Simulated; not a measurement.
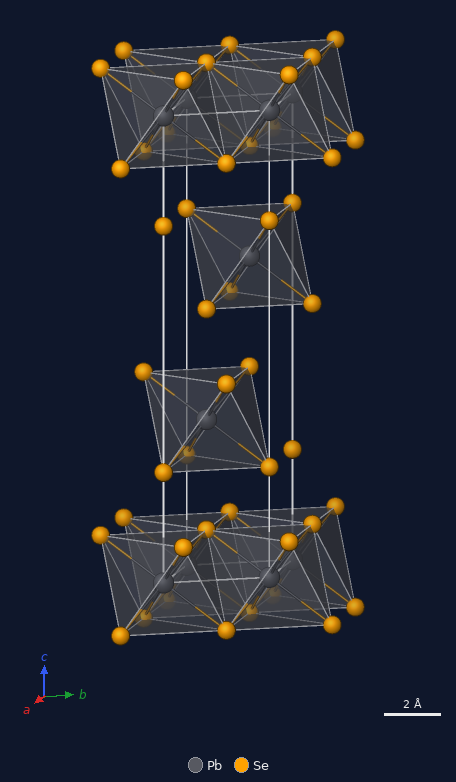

The structure as given in the input (polyhedral view of the cell 3 times as large as that of the calculation, set on its symmetry axes, seen slightly off an axis; polyhedra are completed across the faces of the cell). An atom can appear more than once, as a periodic image.

Run report: PbSe$_{2}$, single-point calculation

The run: single-point calculation of PbSe$_{2}$ (R-3m, 3 atoms in the cell). Method and program: DFT, PBE, plane waves, PAW, spin-polarised.

The structure was built on a prototype by a generator. The geometry comes from this level: r2scan-rvv10. It belongs to a series of runs on one base structure; here: magnetization.initial_magnetization = 2.0. Figures and captions count atoms from 1; the log counts them from 0 in places.

### Input
```yaml
crystal:
  lattice:
    - [2.0150468078, 1.1633878169, 5.7137171036]
    - [-2.0150468078, 1.1633878169, 5.7137171036]
    - [0.0, -2.3267756338, 5.7137171036]
  atoms:
    - { symbol: Pb, position: [0.0, 0.0, 0.0] }
    - { symbol: Se, position: [0.2362761235, 0.2362761235, 0.2362761235] }
    - { symbol: Se, position: [0.7637238765, 0.7637238765, 0.7637238765] }
kpoints:
  mp_grid: { grid: [6, 6, 6] }
hamiltonian:
  xc: pbe
scf:
  occupations: { method: fermi_dirac, width: 0.02 }
  n_extra_bands: 4
  max_iter: 55
output:
  forces: true
  stress: true
  eigenvalues: true
magnetization:
  spin_polarized: true
  initial_magnetization: 2.0
```

Command:
```bash
dft run input.yaml --threads 4 --pin off --max-ram 3686MiB --backend cpu --events-out ev --progress --plain --runs-dir out
```

### Output
```
Warning: the band count 27 (scf.n_extra_bands) hosts the net moment |M| = 2.0000 μB (N_el = 46) but caps the reachable moment at 2·n_bands − N_el = 8.0000 μB, below the 29 bands that the automatic rule leaves for it — a moment growing past the seed, or the majority channel's smearing tail, pins there with fewer empty majority states than that count leaves; raise or omit scf.n_extra_bands unless the cap is intended
basis.fft_grid_basis auto: the FFT boxes are laid along the combinations [[1, 0, -1], [0, 1, -1], [0, 0, 1]] of the cell's own vectors, 4.030, 4.030 and 6.169 Å long. The dense box has 27×27×45 points. Along the cell's own vectors, as sized, it would have 45×45×45, 2.78 times as many. Of the 12 symmetry operations that the crystal satisfies within crystal.symmetry.tolerance (time reversal apart; of a slab, those that keep its plane) the dense box along the cell's own vectors carries 12, and the one as laid loses 8 of those. basis.fft_grid_basis: typed keeps the cell's own vectors: state it where this run's energies or levels are differenced outside the engine with another run's, or held beside a run that keeps those vectors.
scf.n_extra_bands = 4 over 23 filled bands (N_el = 46.0): the run solves 27 bands
Engine: dft, aarch64-unknown-linux-gnu
Pseudopotentials: kind: paw
Pseudopotential: Pb, paw, valence charge 14, recommended cutoff 420 eV (normal), Pb.paw
Pseudopotential: Se, paw, valence charge 16, recommended cutoff 420 eV (normal), Se.paw
Functional definition: PBE
  parameter kappa = 0.804
  parameter beta = 0.06672455060314922
  exchange = pbe_x(kappa = kappa, mu = beta*pi^2/3)
  correlation = pbe_c(beta = beta)
Crystal: 3 atoms, lattice volume = 80.367 Å³
Basis set: ecut = 420 eV, 1585 PW (Γ), FFT grids on a1−a3, a2−a3, a3, exchange–correlation on 54×54×90 points (8 copies of the dense FFT grid, shifted against one another)
Bands: 27, of which v1, the nominal top of the filled ones, is band 23 counted from 1 (22 counted from 0)
Symmetry: 12 space group operations
Space group: R-3m (ITA 166), of the structure as read, at distance tolerance 4.3e-5 Å
Magnetic group: BNS 166.97 (UNI 1327), of the structure as read, at distance tolerance 4.3e-5 Å
k-points: 32 of 216
Non-local potential: Pb, projectors of the file, l = 0: 2, l = 1: 2, l = 2: 2, l = 3: 2
Non-local potential: Se, projectors of the file, l = 0: 2, l = 1: 2, l = 2: 3, l = 3: 1
PAW form: soft (Blöchl's): semilocal exchange-correlation on the pseudo side does not see the compensation charge
PAW one-centre angular grid: Pb, 590 points (default); XC on 64 Gauss nodes
PAW one-centre angular grid: Se, 590 points (default); XC on 64 Gauss nodes
Initial density: superposition of atomic densities (chi_scale 0.1, normalization cell)
Starting moments: Σ|m| = 2 μB on 3 of 3 sites
Initial wavefunctions: pseudopotential atomic-orbital guess
Functional: x = pbe(κ = 0.804, μ = 0.2195149727645171), c = pbe(β = 0.06672455060314922)
iter 1 solved again at ethr=9.42e-4 eV; its pass at ethr=3.10e-3 eV (dr2=4.33e-1 eV) is discarded
SCF iter   1: F=—  HF=-22843.781170 eV  |F-HF|=—  |Δ(HF+E_count)|=         —  Δρ=4.95e-2 (↑4.95e-2 ↓4.41e-2)  dr2=4.35e-1  dr2_m=1.57e0  M=2.000 μB ∫|m|=2.072 μB  β_m=1.00  ethr=9.42e-4  ⟨swp⟩=1.0  Hψ=9474  notcnv=0
preconditioner: auto → Kerker (q_TF=auto, 2.486 Å⁻¹)  [metal: Δε(μ)=0.043 eV  Ē_g=12.873 eV  σ=0.020 eV  W_gap=0.48  n_scr=22 (ndim 8)  ℏωp=21.1 eV  f_vac=0.026  D(μ)=0.59/eV (n_scr^D=2)]
spin=Collinear: Kerker preconditioning applied to the charge; magnetization (m = ρ↑ − ρ↓) channel mixes plain (no charge-response kernel on spin).
SCF iter   2: F=—  HF=-22844.278162 eV  |F-HF|=—  |Δ(HF+E_count)|=         —  Δρ=1.80e-2 (↑1.43e-2 ↓1.80e-2)  dr2=4.10e-1  dr2_m=1.40e-1  M=0.491 μB ∫|m|=0.566 μB  β_m=0.30  ethr=9.42e-4  ⟨swp⟩=2.1  Hψ=2503  notcnv=0
Mixer restart at iter 2: flushing history
SCF iter   3: F=—  HF=-22844.459356 eV  |F-HF|=—  |Δ(HF+E_count)|=   1.81e-1  Δρ=1.35e-2 (↑1.10e-2 ↓1.35e-2)  dr2=2.43e-1  dr2_m=7.85e-2  M=0.429 μB ∫|m|=0.497 μB  β_m=0.30  ethr=8.91e-4  ⟨swp⟩=2.0  Hψ=2187  notcnv=0
SCF iter   4: F=—  HF=-22844.528197 eV  |F-HF|=—  |Δ(HF+E_count)|=   6.88e-2  Δρ=8.43e-3 (↑8.43e-3 ↓6.90e-3)  dr2=6.58e-3  dr2_m=4.11e-2  M=0.414 μB ∫|m|=0.471 μB  β_m=0.30  ethr=5.28e-4  ⟨swp⟩=3.0  Hψ=2917  notcnv=0
SCF iter   5: F=—  HF=-22844.585079 eV  |F-HF|=—  |Δ(HF+E_count)|=   5.69e-2  Δρ=6.39e-3 (↑6.39e-3 ↓5.57e-3)  dr2=3.21e-3  dr2_m=2.53e-2  M=0.362 μB ∫|m|=0.409 μB  β_m=0.30  ethr=1.43e-5  ⟨swp⟩=2.9  Hψ=3736  notcnv=0
SCF iter   6: F=—  HF=-22844.618522 eV  |F-HF|=—  |Δ(HF+E_count)|=   3.34e-2  Δρ=4.79e-3 (↑4.79e-3 ↓4.76e-3)  dr2=6.06e-4  dr2_m=1.66e-2  M=0.309 μB ∫|m|=0.349 μB  β_m=0.30  ethr=6.99e-6  ⟨swp⟩=2.1  Hψ=3354  notcnv=0
SCF iter   7: F=—  HF=-22844.636874 eV  |F-HF|=—  |Δ(HF+E_count)|=   1.84e-2  Δρ=3.97e-3 (↑3.97e-3 ↓3.92e-3)  dr2=3.24e-4  dr2_m=1.14e-2  M=0.259 μB ∫|m|=0.294 μB  β_m=0.30  ethr=1.32e-6  ⟨swp⟩=2.0  Hψ=3321  notcnv=0
SCF iter   8: F=—  HF=-22844.648204 eV  |F-HF|=—  |Δ(HF+E_count)|=   1.13e-2  Δρ=3.37e-3 (↑3.30e-3 ↓3.37e-3)  dr2=5.18e-5  dr2_m=8.16e-3  M=0.212 μB ∫|m|=0.243 μB  β_m=0.30  ethr=7.04e-7  ⟨swp⟩=2.0  Hψ=3368  notcnv=0
SCF iter   9: F=—  HF=-22844.655101 eV  |F-HF|=—  |Δ(HF+E_count)|=   6.90e-3  Δρ=2.84e-3 (↑2.73e-3 ↓2.84e-3)  dr2=4.20e-5  dr2_m=5.70e-3  M=0.177 μB ∫|m|=0.204 μB  β_m=0.30  ethr=1.13e-7  ⟨swp⟩=2.2  Hψ=3228  notcnv=0
Mixer restart at iter 9: flushing history
spin-set hold released at iteration 9 (site moments contracting): the magnetisation degrees of freedom join the quasi-Newton model from the next iteration; the mixer history was flushed
SCF iter  10: F=—  HF=-22844.659530 eV  |F-HF|=—  |Δ(HF+E_count)|=   4.43e-3  Δρ=2.36e-3 (↑2.23e-3 ↓2.36e-3)  dr2=5.23e-5  dr2_m=3.87e-3  M=0.150 μB ∫|m|=0.173 μB  β_m=0.65  ethr=9.14e-8  ⟨swp⟩=2.6  Hψ=3121  notcnv=0
SCF iter  11: F=—  HF=-22844.667708 eV  |F-HF|=—  |Δ(HF+E_count)|=   8.18e-3  Δρ=7.00e-4 (↑5.89e-4 ↓7.00e-4)  dr2=1.64e-4  dr2_m=2.76e-4  M=0.040 μB ∫|m|=0.050 μB  β_m=0.82  ethr=9.14e-8  ⟨swp⟩=3.0  Hψ=3911  notcnv=0
SCF iter  12: F=—  HF=-22844.668289 eV  |F-HF|=—  |Δ(HF+E_count)|=   5.81e-4  Δρ=1.10e-4 (↑1.10e-4 ↓5.85e-5)  dr2=1.61e-5  dr2_m=1.56e-6  M=0.001 μB ∫|m|=0.003 μB  β_m=0.79  ethr=9.14e-8  ⟨swp⟩=2.6  Hψ=3462  notcnv=0
SCF iter  13: F=—  HF=-22844.668293 eV  |F-HF|=—  |Δ(HF+E_count)|=   3.71e-6  Δρ=5.22e-5 (↑5.22e-5 ↓3.18e-5)  dr2=6.08e-6  dr2_m=4.98e-7  M=0.001 μB ∫|m|=0.002 μB  β_m=0.89  ethr=3.49e-8  ⟨swp⟩=2.0  Hψ=3158  notcnv=0
SCF iter  14: F=—  HF=-22844.668296 eV  |F-HF|=—  |Δ(HF+E_count)|=   3.35e-6  Δρ=1.80e-5 (↑1.79e-5 ↓1.80e-5)  dr2=2.12e-6  dr2_m=4.79e-8  M=0.000 μB ∫|m|=0.001 μB  β_m=0.85  ethr=1.32e-8  ⟨swp⟩=2.0  Hψ=3178  notcnv=0
SCF iter  15: F=—  HF=-22844.668296 eV  |F-HF|=—  |Δ(HF+E_count)|=   5.75e-7  Δρ=9.01e-6 (↑9.01e-6 ↓8.89e-6)  dr2=6.40e-7  dr2_m=1.18e-8  M=-0.000 μB ∫|m|=0.000 μB  β_m=0.92  ethr=4.62e-9  ⟨swp⟩=2.0  Hψ=3202  notcnv=0
SCF iter  16: F=—  HF=-22844.668297 eV  |F-HF|=—  |Δ(HF+E_count)|=   5.09e-7  Δρ=4.06e-6 (↑4.06e-6 ↓2.40e-6)  dr2=5.50e-8  dr2_m=2.54e-9  M=-0.000 μB ∫|m|=0.000 μB  β_m=0.91  ethr=2.17e-10  ⟨swp⟩=3.0  Hψ=6760  notcnv=0
SCF iter  17: F=—  HF=-22844.668297 eV  |F-HF|=—  |Δ(HF+E_count)|=   3.90e-8  Δρ=1.39e-6 (↑1.39e-6 ↓9.37e-7)  dr2=3.97e-9  dr2_m=4.99e-10  M=-0.000 μB ∫|m|=0.000 μB  β_m=0.95  ethr=1.20e-10  ⟨swp⟩=4.0  Hψ=4950  notcnv=0
SCF iter  18: F=-22844.668297 eV  HF=-22844.668297 eV  |F-HF|=3.27e-10  |Δ(HF+E_count)|=   5.30e-9  Δρ=2.93e-7 (↑2.67e-7 ↓2.93e-7)  dr2=3.93e-10  dr2_m=9.97e-12  M=0.000 μB ∫|m|=0.000 μB  ethr=8.63e-12  ⟨swp⟩=3.0  Hψ=3985  notcnv=0
SCF 1 converged in 18 iterations: F = -22844.668297 eV  dr2 = 3.93e-10
  greatest PAW one-centre occupation: 1.000 electrons in one spin orbital (limit 2), on the Se atom at site 2 (counted from 0), in its partial waves of l = 2
```

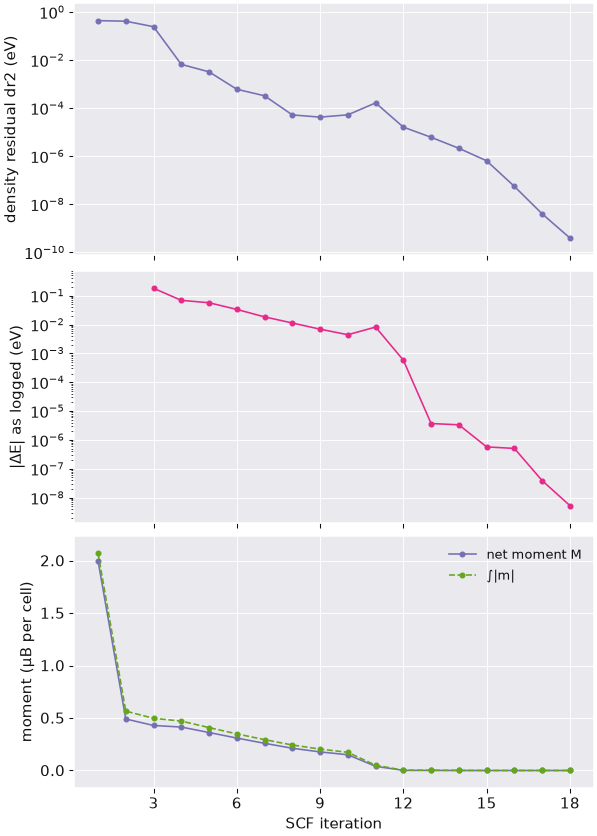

Convergence of the self-consistent field: density residual dr2, size of the energy change and magnetic moment against the SCF iteration. The residual comes down, with one marked jump up, by a factor of about 3, at step 11. The net moment goes from 2.0 to 0.0 μB per cell, and ∫|m| falls to zero.

```
WARN: the starting moments were not kept: the SCF closed with an absolute magnetisation of 5.9e-6 μB, where they sum to 2 μB in size (3 sites). That is at most 0.1 of that sum. Measured as dr2_m measures the in/out step, that magnetisation stands 2.6e-12 eV from none, at or under the dr2_threshold of 1.0e-7 eV: it is no larger than a step whose dr2_m would equal this threshold. The system may hold no moment; this SCF shows only that its start led to no more than that. To try another start: raise the starting moments (crystal.atoms[].spin, magnetization.per_species, magnetization.initial_magnetization, or on a non-collinear deck that types none of these the spinor_matrix: blocks that start its atoms; where the total moment is fixed, keep their sum and leave initial_magnetization as it is; typed ones take the place of any that the run laid by itself, positive ones on a crystal's lanthanoids without a Hubbard term where scf.initial_density.shell_occupations: [] is typed) or, if the notice of its spin-set hold's release reads "site moments contracting" or "site moments show no strong build", lengthen the hold (scf.mixing.spin_hold: { on: { confirm: 4 } }). Each may lead to a state that holds a moment. A second SCF, from the converged charge density, with the starting moments and any scf.initial_density.shell_occupations laid on it anew, would have followed, and was not run: the deck does not ask for one (magnetization.retry_lost_moments is false, the default). To let it run, set magnetization.retry_lost_moments: true and run the deck again, where that key's refused combinations let it; where memory then withholds it, that run's warning says so.
SCF converged after 18 iterations
Magnetization: 0.0000 μB (23.0000 up, 23.0000 down)
Absolute magnetization: 0.0000 μB (∫|ρ↑−ρ↓|, with the PAW one-centre terms)
Spin contamination: 0.0000 ħ² per cell (⟨S²⟩ above its minimum at these occupations)
Per-site moments (μB) at R_I (Å): [(-6.022453715434417e-8, 1.179900743035259), (4.769901866012076e-7, 1.1799007430352597), (4.769901869081066e-7, 1.179900743035259)]
Free energy (F): -22844.668297 eV
Harris-Foulkes:  -22844.668297 eV  (|F-HF|=3.27e-10)
Internal energy: -22844.665322 eV  (E = F + TS)
E sigma→0 (E₀):  -22844.666810 eV
Entropy (-TS):   -0.002975 eV (-0.992 meV/atom)
Fermi energy:    8.426764 eV
--- Per-component energies (eV) ---
  E_band       = -805.734345
  E_kinetic    = 525.768121
  E_local      = -5905.483643  (includes V_loc(G=0)·N_el)
  E_nonlocal   = -839.355551
  E_hartree    = 2821.752185
  E_xc         = -427.240186
  E_vxc        = -326.508400  (∫ρ·V_xc dr)
  E_paw        = -14232.355065  (= ΣΔE_a)
  E_vpaw       = 96.341771  (= ΣTr[D̂ρ^β])
  E_aug_tail   = -0.001063  (compensation charges beyond the density's cutoff)
  E_ewald      = -4787.750121
  E_smearing   = -0.002975  (= −TS)
  E_closure    = 0.000000  (closes the sum)
  Σ components = -22844.668297   (vs F -22844.668297, Δ=0.00e0)
--- Forces (eV/Å), atoms counted from 1 ---
  atom   1  Pb     0.00000000     0.00000000     0.00000000
  atom   2  Se     0.00000000    -0.00000000    -0.30818903
  atom   3  Se     0.00000000     0.00000000     0.30818903
  max |Σ_I F_I| component: 5.55e-17 eV/Å
--- Stress (GPa, compression-positive) ---
        2.668242       0.000000      -0.000000
        0.000000       2.668242      -0.000000
       -0.000000      -0.000000       2.344081
  P = ⅓ Tr σ = 2.5602 GPa (25.602 kbar)
--- Band table (eV; the first three rows and the last of 64) ---
  k-point 0 ↑: bands = ["-38.7477", "-38.7472", "-38.7430", "-38.7430", "-38.7415", "-38.7415", "-38.7254", "-38.7254", "-38.7252", "-38.7252", "-8.1456", "-8.1456", "-8.1021", "-8.0696", "-8.0696", "-5.3847", "-3.4282", "1.1177", "7.5747", "7.5747", "7.7450", "7.7699", "7.7699", "8.1277", "11.3697", "12.4205", "12.4205"]
  k-point 1 ↑: bands = ["-38.7476", "-38.7472", "-38.7430", "-38.7429", "-38.7415", "-38.7414", "-38.7254", "-38.7254", "-38.7252", "-38.7251", "-8.1804", "-8.1313", "-8.0916", "-8.0790", "-8.0670", "-5.1404", "-3.3291", "1.1636", "5.7230", "6.3123", "7.2143", "7.5861", "8.3372", "9.3342", "11.9313", "12.4755", "12.9761"]
  k-point 2 ↑: bands = ["-38.7475", "-38.7472", "-38.7431", "-38.7428", "-38.7418", "-38.7414", "-38.7255", "-38.7254", "-38.7252", "-38.7249", "-8.2583", "-8.1160", "-8.1036", "-8.0563", "-8.0481", "-4.4612", "-3.2458", "0.9212", "4.7429", "5.1735", "6.6663", "7.2238", "7.3568", "9.2888", "12.2608", "13.7511", "13.8741"]
  k-point 31 ↓: bands = ["-38.7477", "-38.7472", "-38.7429", "-38.7429", "-38.7416", "-38.7416", "-38.7254", "-38.7254", "-38.7252", "-38.7252", "-8.1452", "-8.1452", "-8.1007", "-8.0694", "-8.0694", "-4.7595", "-4.4314", "2.0385", "5.9970", "7.1307", "7.1307", "8.2120", "8.2120", "10.2902", "11.1707", "12.7558", "12.7558"]
```

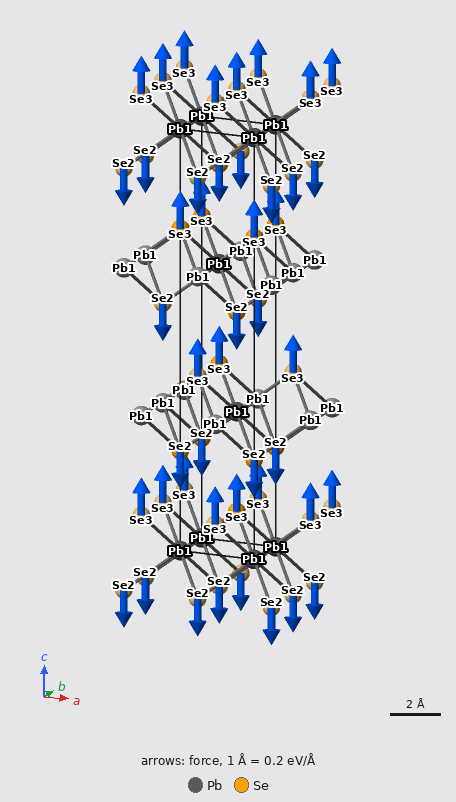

Forces on the atoms as blue arrows (ball-and-stick view of the cell 3 times as large as that of the calculation, set on its symmetry axes, seen slightly off an axis; neighbours outside the cell are drawn fainter; atoms are numbered from 1 in the order of the input). The largest act on Se2, Se3 (0.31 eV/Å). The geometry is not a stationary point of this energy.

### Summary

```json
{"quantity": "outcome", "value": "converged"}
{"quantity": "space group (tolerance 0.01 Å)", "value": "R-3m (166)"}
{"quantity": "electrons treated", "value": "46"}
{"quantity": "free energy", "value": "−22844.6683 eV"}
{"quantity": "Fermi energy", "value": "8.427 eV"}
{"quantity": "net moment of the cell", "value": "0.00 μB"}
{"quantity": "integrated absolute moment", "value": "0.00 μB"}
{"quantity": "pressure", "value": "2.56 GPa"}
{"quantity": "largest force (length of the vector)", "value": "0.308 eV/Å"}
{"quantity": "hardware", "value": "4 threads of Arm Neoverse V2, 112 GiB of memory available, shared host"}
{"quantity": "wall time", "value": "3.7 s (CPU time 14 s)"}
{"quantity": "peak memory", "value": "0.44 GiB"}
```

### Remarks

Settings chosen away from the usual ones: magnetization.initial_magnetization = 2.0. Notes on the run: some starting moments were not kept. Spin–orbit coupling is left out, which matters for Pb.
